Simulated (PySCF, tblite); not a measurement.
# C2H11BF2Si3: geometry, infrared bands and NMR shifts

Wanted: the infrared bands and NMR shifts of C2H11BF2Si3 (`F[SiH2]B(F)[C@H]([SiH3])C[SiH3]`), by calculation.

The runs use tblite 0.8.0 and PySCF 2.14.0, with density-fitted response routines of our own; the level of theory stands in each step. All values are computed, except where a source is named. Atoms count from 0, in the outputs and in this text.

### Step 1. The molecule as given

19 atoms, charge 0, multiplicity 1; geometry from: force field or distance geometry start.

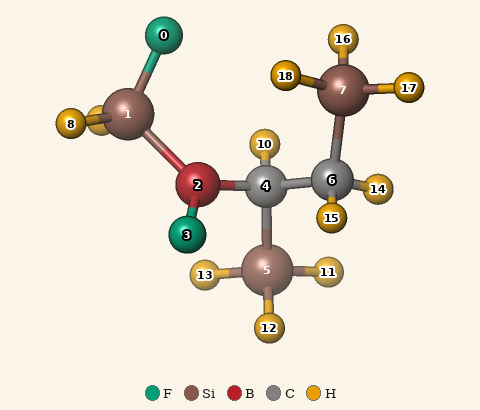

The starting geometry (fluorine teal, silicon brown, boron red, carbon grey, hydrogen amber), atoms numbered.

### Step 2. Relaxing the molecule with GFN2-xTB

The job: settings as JSON, then the geometry in Å.

```
{"job": {"kind": "relax", "xc": "GFN2-xTB", "basis": "xTB"}, "charge": 0, "multiplicity": 1}
F     -0.867700     2.090900     2.156700
Si    -1.918500     0.854300     1.679500
B     -0.900700    -0.499400     0.717200
F     -0.857900    -1.840800     1.212900
C     -0.127500    -0.107900    -0.619800
Si    -0.881300    -1.081200    -2.046400
C      1.381800    -0.389100    -0.529000
Si     2.268200     0.792300     0.649400
H     -2.516100     0.237100     2.882500
H     -2.971400     1.390700     0.823300
H     -0.288100     0.968800    -0.852700
H     -0.218600    -0.705600    -3.299600
H     -0.693800    -2.518400    -1.796600
H     -2.308400    -0.780900    -2.143000
H      1.851300    -0.251000    -1.519700
H      1.562100    -1.436100    -0.181200
H      2.025900     2.176000     0.215800
H      3.703400     0.500100     0.626500
H      1.747500     0.609400     2.016800
```

Command:

```console
$ OMP_NUM_THREADS=1 python probes_run.py task.json out
```

The driver reads the jobs from task.json and runs them one after another.

The program printed:

```text
step      E/eV     max force
  0    -703.60698    2.645
  1    -703.79371    1.412
  2    -703.86774    1.374
  3    -703.90288    0.722
  4    -703.95234    0.408
  5    -703.96286    0.389
  6    -703.98767    0.354
  7    -704.00082    0.315
  8    -704.01345    0.272
  9    -704.01903    0.187
 10    -704.02292    0.136
 11    -704.02544    0.139
 12    -704.02733    0.098
 13    -704.02850    0.088
 14    -704.02963    0.108
 15    -704.03121    0.121
 16    -704.03316    0.110
 17    -704.03478    0.100
 18    -704.03577    0.060
 19    -704.03642    0.070
 20    -704.03698    0.073
 21    -704.03757    0.057
 22    -704.03820    0.065
 23    -704.03894    0.071
 24    -704.03979    0.081
 25    -704.04058    0.068
 26    -704.04121    0.065
 27    -704.04186    0.061
 28    -704.04279    0.089
 29    -704.04407    0.116
 30    -704.04533    0.090
 31    -704.04612    0.056
 32    -704.04653    0.050
 33    -704.04694    0.061
 34    -704.04754    0.076
 35    -704.04818    0.072
 36    -704.04876    0.058
 37    -704.04931    0.072
 38    -704.05004    0.085
 39    -704.05112    0.093
 40    -704.05236    0.081
 41    -704.05334    0.065
 42    -704.05401    0.051
 43    -704.05467    0.056
 44    -704.05559    0.081
 45    -704.05664    0.107
 46    -704.05752    0.081
 47    -704.05815    0.076
 48    -704.05873    0.069
 49    -704.05961    0.114
 50    -704.06074    0.118
 51    -704.06179    0.088
 52    -704.06276    0.081
 53    -704.06374    0.093
 54    -704.06494    0.131
 55    -704.06662    0.172
 56    -704.06868    0.128
 57    -704.07090    0.113
 58    -704.07196    0.082
 59    -704.07301    0.082
 60    -704.07405    0.082
 61    -704.07536    0.151
 62    -704.07659    0.127
 63    -704.07773    0.119
 64    -704.07859    0.073
 65    -704.07936    0.051
 66    -704.07982    0.042
 67    -704.08013    0.045
 68    -704.08043    0.045
 69    -704.08082    0.045
 70    -704.08125    0.054
 71    -704.08164    0.044
 72    -704.08190    0.033
 73    -704.08211    0.041
 74    -704.08234    0.046
 75    -704.08267    0.047
 76    -704.08307    0.067
 77    -704.08352    0.056
 78    -704.08398    0.074
 79    -704.08451    0.079
 80    -704.08510    0.075
 81    -704.08576    0.066
 82    -704.08634    0.065
 83    -704.08690    0.068
 84    -704.08735    0.059
 85    -704.08784    0.064
 86    -704.08841    0.082
 87    -704.08932    0.072
 88    -704.09032    0.073
 89    -704.09118    0.057
 90    -704.09159    0.047
 91    -704.09182    0.036
 92    -704.09203    0.048
 93    -704.09238    0.082
 94    -704.09293    0.090
 95    -704.09397    0.112
 96    -704.09460    0.061
 97    -704.09537    0.062
 98    -704.09651    0.059
 99    -704.09706    0.062
100    -704.09783    0.065
101    -704.09954    0.074
102    -704.10031    0.066
103    -704.10117    0.079
104    -704.10181    0.070
105    -704.10253    0.081
106    -704.10337    0.059
107    -704.10426    0.067
108    -704.10518    0.104
109    -704.10582    0.070
110    -704.10679    0.074
111    -704.10802    0.068
112    -704.10897    0.077
113    -704.10960    0.082
114    -704.11001    0.054
115    -704.11044    0.037
116    -704.11082    0.048
117    -704.11106    0.048
118    -704.11141    0.049
119    -704.11171    0.041
120    -704.11196    0.031
121    -704.11213    0.025
122    -704.11231    0.030
123    -704.11258    0.046
124    -704.11300    0.063
125    -704.11355    0.072
126    -704.11409    0.065
127    -704.11447    0.043
128    -704.11468    0.041
129    -704.11482    0.033
130    -704.11498    0.029
131    -704.11521    0.039
132    -704.11552    0.054
133    -704.11600    0.059
134    -704.11656    0.066
135    -704.11713    0.060
136    -704.11763    0.050
137    -704.11812    0.058
138    -704.11876    0.074
139    -704.11954    0.074
140    -704.11952    0.187
141    -704.12105    0.072
142    -704.12180    0.053
143    -704.12323    0.077
144    -704.12370    0.072
145    -704.12443    0.047
146    -704.12483    0.058
147    -704.12506    0.042
148    -704.12531    0.038
149    -704.12563    0.047
150    -704.12590    0.051
151    -704.12626    0.057
152    -704.12658    0.028
153    -704.12674    0.020
154    -704.12683    0.025
155    -704.12693    0.023
156    -704.12702    0.016
157    -704.12710    0.018
158    -704.12713    0.016
159    -704.12716    0.011
160    -704.12718    0.013
161    -704.12720    0.014
162    -704.12723    0.015
163    -704.12725    0.011
164    -704.12727    0.008
```

Step by step: (not every step is listed)

| step | energy from step 0 (eV) | largest force (eV/Å) |
| --- | --- | --- |
| 0 | 0.0000 | 2.6453 |
| 1 | -0.1867 | 1.4120 |
| 2 | -0.2608 | 1.3742 |
| 3 | -0.2959 | 0.7224 |
| 4 | -0.3454 | 0.4085 |
| 5 | -0.3559 | 0.3888 |
| 6 | -0.3807 | 0.3542 |
| 7 | -0.3938 | 0.3146 |
| 8 | -0.4065 | 0.2717 |
| 23 | -0.4320 | 0.0710 |
| 38 | -0.4431 | 0.0852 |
| 53 | -0.4568 | 0.0931 |
| 68 | -0.4734 | 0.0449 |
| 83 | -0.4799 | 0.0678 |
| 98 | -0.4895 | 0.0588 |
| 113 | -0.5026 | 0.0819 |
| 128 | -0.5077 | 0.0413 |
| 143 | -0.5163 | 0.0772 |
| 158 | -0.5201 | 0.0161 |
| 159 | -0.5202 | 0.0108 |
| 160 | -0.5202 | 0.0127 |
| 161 | -0.5202 | 0.0142 |
| 162 | -0.5203 | 0.0154 |
| 163 | -0.5203 | 0.0112 |
| 164 | -0.5203 | 0.0075 |

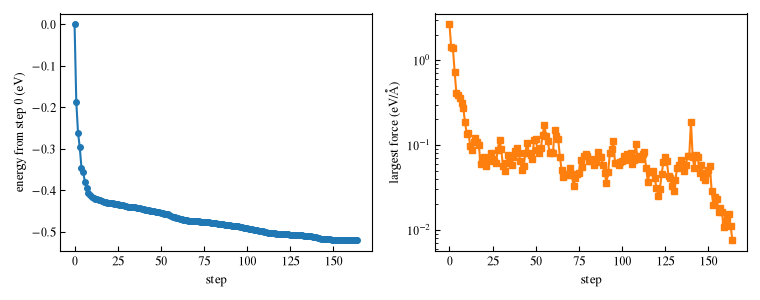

Energy and largest force along the relaxation.

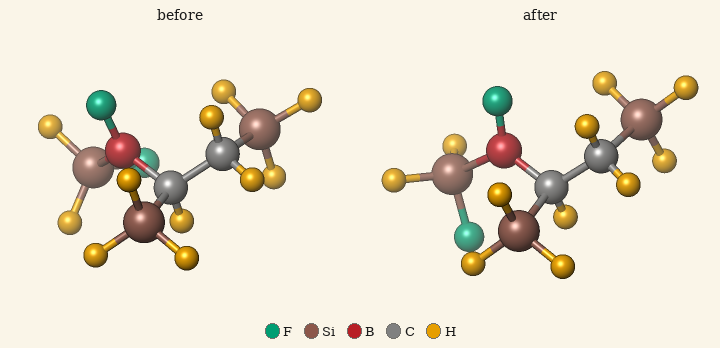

Before and after, at one scale.

Distances of close pairs at the start and the end, largest changes first:

| bond | before (Å) | after (Å) | change (Å) |
| --- | --- | --- | --- |
| B2–F3 | 1.431 | 1.337 | -0.093 |
| F0–Si1 | 1.691 | 1.629 | -0.062 |
| C4–Si5 | 1.884 | 1.932 | +0.048 |
| B2–C4 | 1.593 | 1.558 | -0.035 |
| C6–H15 | 1.118 | 1.092 | -0.026 |
| Si1–B2 | 1.948 | 1.969 | +0.021 |
| C4–H10 | 1.113 | 1.095 | -0.019 |
| C6–Si7 | 1.889 | 1.902 | +0.013 |

The next job starts from the end point, and lists it.

### Step 3. Harmonic vibrations with GFN2-xTB

The job: settings as JSON, then the geometry in Å.

```
{"job": {"kind": "ir", "xc": "GFN2-xTB", "basis": "xTB"}, "charge": 0, "multiplicity": 1}
F     -2.543893     1.857342     0.570933
Si    -2.267529     0.596361     1.565254
B     -0.733258    -0.383878     0.816282
F     -0.338507    -1.521322     1.398162
C      0.023499     0.045760    -0.475964
Si    -0.962139    -0.739123    -1.940684
C      1.489469    -0.402735    -0.569584
Si     2.582958     0.505225     0.694468
H     -2.088770     1.260214     2.860012
H     -3.578030    -0.060856     1.593726
H     -0.037790     1.126135    -0.640504
H     -0.278167    -0.320299    -3.167483
H     -0.915993    -2.199519    -1.828336
H     -2.350859    -0.280090    -1.941003
H      1.875446    -0.227885    -1.577578
H      1.547551    -1.479301    -0.398861
H      2.589016     1.934921     0.367580
H      3.945423    -0.027792     0.625457
H      2.031769     0.326093     2.040662
```

The program printed:

```text
mode    cm-1     km/mol
  1      27.7      1.49
  2      47.8      0.83
  3      67.6      0.40
  4      78.8      2.78
  5      95.3      0.50
  6     109.7      0.15
  7     121.7      0.04
  8     167.7      1.98
  9     212.4      9.58
 10     240.4      4.95
 11     273.3      2.87
 12     323.6     23.80
 13     365.2     11.63
 14     504.1     34.20
 15     507.8      0.81
 16     524.3     30.72
 17     531.8      5.60
 18     551.3    121.57
 19     598.3     17.74
 20     637.0     43.86
 21     717.1    119.62
 22     718.8     90.05
 23     760.6     34.97
 24     764.7     13.37
 25     766.3    182.18
 26     771.3    238.37
 27     779.1    548.56
 28     783.5    408.60
 29     792.2    378.63
 30     796.1    185.41
 31     815.9    162.55
 32     821.2    118.13
 33     982.4     28.94
 34    1037.2    101.62
 35    1099.4     85.21
 36    1129.0     21.12
 37    1210.1    155.18
 38    1241.2     44.33
 39    1309.9      9.94
 40    1479.8      1.57
 41    2226.7    394.44
 42    2243.6    222.85
 43    2251.5     75.73
 44    2254.9    486.03
 45    2256.3    315.80
 46    2258.5    217.52
 47    2261.8    375.91
 48    2283.0    324.60
 49    2923.6     27.44
 50    2939.8     54.47
 51    2976.9     27.56
```

Hardware: 1 thread of Arm Neoverse V1, shared host.

The strongest bands and the atoms that carry them (share of the mass-weighted mode):

| cm⁻¹ | km/mol | atoms |
| --- | --- | --- |
| 779 | 548.6 | H11 25 %, H12 23 % |
| 784 | 408.6 | H12 33 %, H11 25 %, H13 12 % |
| 792 | 378.6 | H16 30 %, H18 22 % |
| 2227 | 394.4 | H9 53 %, H8 41 % |
| 2255 | 486.0 | H11 81 %, H18 12 % |
| 2256 | 315.8 | H8 53 %, H9 38 % |
| 2262 | 375.9 | H12 70 %, H17 17 % |
| 2283 | 324.6 | H13 96 % |

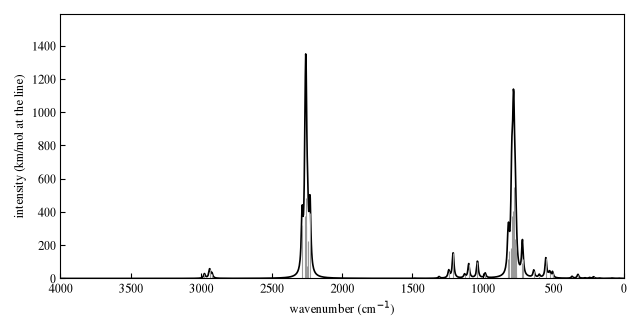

The infrared spectrum from these modes, unscaled. Lines are broadened to a width of 14 cm⁻¹ (Lorentzian).

### Step 4. NMR shieldings: PBE0/pcSseg-1

Same as in step 3 but for these lines:

```diff
@@ -1,2 +1,2 @@
-{"job": {"kind": "ir", "xc": "GFN2-xTB", "basis": "xTB"}, "charge": 0, "multiplicity": 1}
+{"job": {"kind": "nmr", "xc": "PBE0", "basis": "pcSseg-1"}, "charge": 0, "multiplicity": 1}
 F     -2.543893     1.857342     0.570933
```

Method: GIAO PBE0/pcSseg-1 NMR shielding, non-relativistic, gas phase.

The program printed:

```text
coarse grid: 17128 points
cycle   1  E = -1175.0324719017  dE =  3.930e-01  |g| = 7.303e-01  |ddm| = 3.824e+00
cycle   2  E = -1174.9233719838  dE =  1.091e-01  |g| = 1.119e+00  |ddm| = 1.484e+00
cycle   3  E = -1175.1265987438  dE = -2.032e-01  |g| = 5.566e-02  |ddm| = 9.409e-01
cycle   4  E = -1175.1269362405  dE = -3.375e-04  |g| = 3.450e-02  |ddm| = 7.126e-02
cycle   5  E = -1175.1272061455  dE = -2.699e-04  |g| = 7.881e-03  |ddm| = 3.711e-02
cycle   6  E = -1175.1272214483  dE = -1.530e-05  |g| = 1.885e-03  |ddm| = 1.019e-02
cycle   7  E = -1175.1272221028  dE = -6.545e-07  |g| = 5.765e-04  |ddm| = 2.347e-03
final grid: 151704 points
cycle   8  E = -1175.1790047021  dE = -4.182e-05  |g| = 6.704e-03  |ddm| = 2.512e-02
cycle   9  E = -1175.1789953395  dE =  9.363e-06  |g| = 8.963e-03  |ddm| = 1.506e-02
cycle  10  E = -1175.1790158723  dE = -2.053e-05  |g| = 4.355e-04  |ddm| = 8.676e-03
cycle  11  E = -1175.1790159072  dE = -3.492e-08  |g| = 1.792e-04  |ddm| = 6.179e-04
cycle  12  E = -1175.1790159134  dE = -6.194e-09  |g| = 6.259e-05  |ddm| = 2.241e-04
cycle  13  E = -1175.1790159139  dE = -5.343e-10  |g| = 1.921e-05  |ddm| = 5.771e-05
converged SCF energy = -1175.1790159139

GIAO shielding tensors (ppm)
atom      isotropic    diamagn.    paramagn.     s11        s22        s33       span
  0 F      439.812     472.951     -33.140    406.455    452.929    460.051     53.596
  1 Si     360.308     877.814    -517.506    281.039    320.905    478.981    197.942
  2 B       30.325     195.256    -164.931    -58.636     61.809     87.802    146.438
  3 F      154.797     471.624    -316.827    -63.603      4.672    523.322    586.924
  4 C      153.035     261.472    -108.438    108.436    163.092    187.575     79.138
  5 Si     415.381     881.197    -465.817    378.403    399.789    467.950     89.547
  6 C      178.268     252.499     -74.231    163.500    175.939    195.365     31.866
  7 Si     412.270     880.082    -467.811    375.912    393.639    467.260     91.348
  8 H       26.384      27.942      -1.558     23.207     25.113     30.833      7.626
  9 H       26.355      27.766      -1.411     23.158     25.036     30.870      7.712
 10 H       29.413      36.326      -6.913     25.066     30.192     32.981      7.915
 11 H       27.758      29.932      -2.174     24.568     25.801     32.905      8.337
 12 H       27.992      29.966      -1.974     24.538     26.556     32.882      8.344
 13 H       27.376      29.698      -2.321     23.230     26.220     32.679      9.449
 14 H       30.940      32.174      -1.234     25.239     30.238     37.344     12.105
 15 H       30.196      32.799      -2.603     26.500     29.081     35.006      8.505
 16 H       27.877      29.629      -1.752     24.654     26.226     32.751      8.097
 17 H       27.655      28.636      -0.981     23.966     25.058     33.941      9.975
 18 H       28.055      29.683      -1.628     24.450     27.692     32.024      7.574
```

Run time: 42 s. Hardware: 1 thread of Arm Neoverse V1, shared host; peak memory 1 GiB.

The references, computed at this level on geometries of the same kind, shield at (ppm): 1H TMS 31.72, 13C TMS 186.9, 29Si TMS 349.2, 19F CFCl3 170.9, 11B BF3·OEt2 100.1. Their shielding less the atom's gives the shift. The references are single molecules in the gas phase, so shifts against H2O, NH3, PH3, H3PO4 or CFCl3 are not on the usual liquid scales and can be off by tens of ppm. Atoms listed in one row are averaged.

| atoms | environment | σ (ppm) | δ (ppm) | δ scaled to CDCl3 |
| --- | --- | --- | --- | --- |
| C4 | sp3 CH bonded to B and Si | 153.0 | 33.9 | 31.2 |
| C6 | sp3 CH2 bonded to Si | 178.3 | 8.7 | 6.5 |
| H9 | hydrogen on a silicon bonded to B, F | 26.35 | 5.36 | – |
| H8 | hydrogen on a silicon bonded to B, F | 26.38 | 5.33 | – |
| H11, H12, H13 | hydrogen on a silicon bonded to C | 27.71 | 4.01 | – |
| H16, H17, H18 | hydrogen on a silicon bonded to C | 27.86 | 3.85 | – |
| H10 | hydrogen on an sp3 CH bonded to B and Si | 29.41 | 2.30 | 2.28 |
| H15 | hydrogen on an sp3 CH2 bonded to Si | 30.20 | 1.52 | 1.54 |
| H14 | hydrogen on an sp3 CH2 bonded to Si | 30.94 | 0.78 | 0.84 |
| F3 | fluorine bonded to B | 154.8 | 16.1 | – |
| F0 | fluorine bonded to Si | 439.8 | -268.9 | – |
| Si1 | silicon bonded to B, F, 2 H | 360.3 | -11.2 | – |
| Si7 | silicon bonded to C, 3 H | 412.3 | -63.1 | – |
| Si5 | silicon bonded to C, 3 H | 415.4 | -66.2 | – |
| B2 | boron bonded to C, F, Si | 30.3 | 69.7 | – |

The scaled column applies a straight-line fit of computed shieldings to shifts measured in CDCl3, and one for carbons that bear F (root-mean-square error 0.16 ppm for H, 1.9 ppm for C).

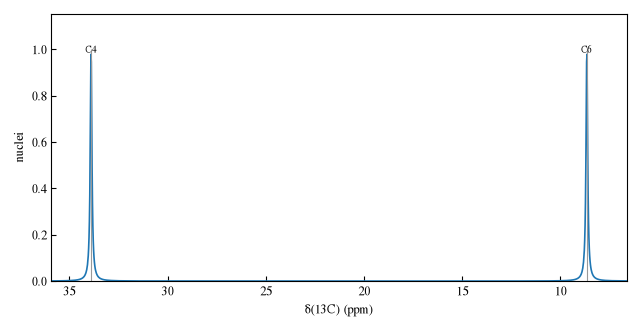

13C lines at the computed shifts, without couplings. Lines are broadened to a width of 0.10 ppm (Lorentzian).

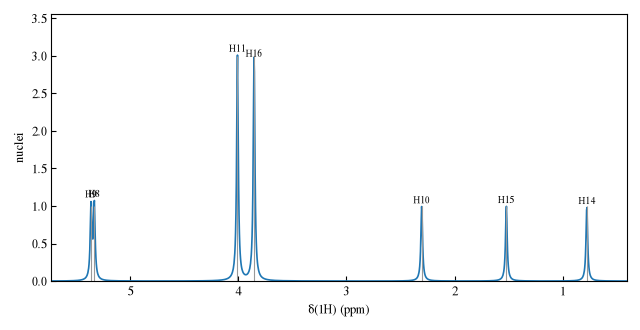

1H lines at the computed shifts, without couplings. Lines are broadened to a width of 0.02 ppm (Lorentzian).

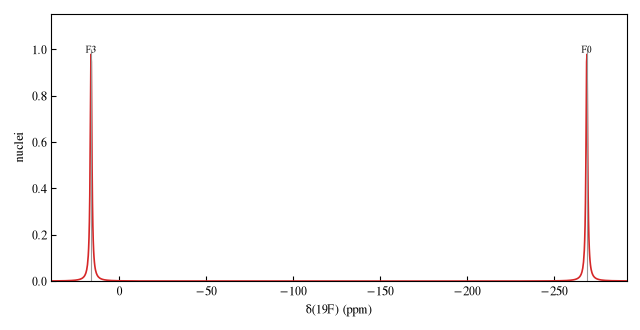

19F lines at the computed shifts, without couplings. Lines are broadened to a width of 1 ppm (Lorentzian).

Charges from the same density, by scheme (e):

| atoms | Mulliken | IAO | Hirshfeld | ESP fit |
| --- | --- | --- | --- | --- |
| F0 | -0.45 | -0.56 | -0.22 | -0.34 |
| Si1 | 0.79 | 0.91 | 0.35 | 0.54 |
| B2 | 0.33 | 0.22 | 0.15 | 0.12 |
| F3 | -0.28 | -0.30 | -0.12 | -0.20 |
| C4 | -0.75 | -0.50 | -0.18 | -0.03 |
| Si5 | 0.48 | 0.61 | 0.33 | 0.25 |
| C6 | -0.49 | -0.52 | -0.15 | -0.31 |
| Si7 | 0.50 | 0.60 | 0.32 | 0.38 |

Hirshfeld charges:

F0 -0.22; Si1 0.35; B2 0.15; F3 -0.12; C4 -0.18; Si5 0.33; C6 -0.15; Si7 0.32; H8 -0.08; H9 -0.08; H10 0.04; H11 -0.07; H12 -0.07; H13 -0.07; H14 0.04; H15 0.04; H16 -0.08; H17 -0.08; H18 -0.08

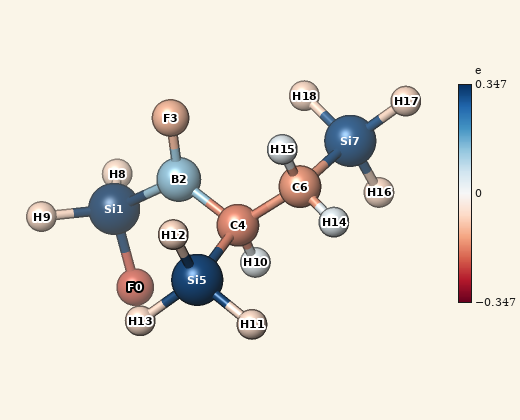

Hirshfeld charges, as colours on the atoms.

Mayer bond orders: F0–Si1 0.88, Si1–B2 0.93, B2–F3 1.11, B2–C4 0.95, C4–Si5 0.84, C4–C6 1.00, C6–Si7 0.91.

### Step 5. Outcome

| quantity | value |
| --- | --- |
| strongest single infrared mode (GFN2-xTB) | 779 cm⁻¹, 549 km/mol |
| zero-point energy (GFN2-xTB) | 73.8 kcal/mol |
| 13C shifts against TMS (PBE0/pcSseg-1) | 33.9, 8.7 ppm |
| 1H shifts against TMS (PBE0/pcSseg-1, means over atoms taken as alike) | 5.36, 5.33, 4.01, 3.85, 2.30, 1.52, 0.78 ppm |
| 19F shifts against CFCl3 (PBE0/pcSseg-1) | 16.1, -268.9 ppm |
| 29Si shifts against TMS (PBE0/pcSseg-1) | -11.2, -63.1, -66.2 ppm |
| 11B shifts against BF3·OEt2 (PBE0/pcSseg-1) | 69.7 ppm |

The optimisation took 164 steps and gained 0.520 eV; among the close pairs (by a distance rule), B2–F3 changed most, from 1.431 to 1.337 Å. No mode is imaginary among the 51: a minimum at this level. The strongest single mode, at 779 cm⁻¹, is spread over many atoms; the largest shares are those of H11, H12. GFN2-xTB is a fitted tight-binding method: band positions and strengths are rough. Its intensities can rank the bands wrongly. At PBE0/pcSseg-1: The largest span, 587 ppm, is at F3, where the paramagnetic term is -317 ppm.
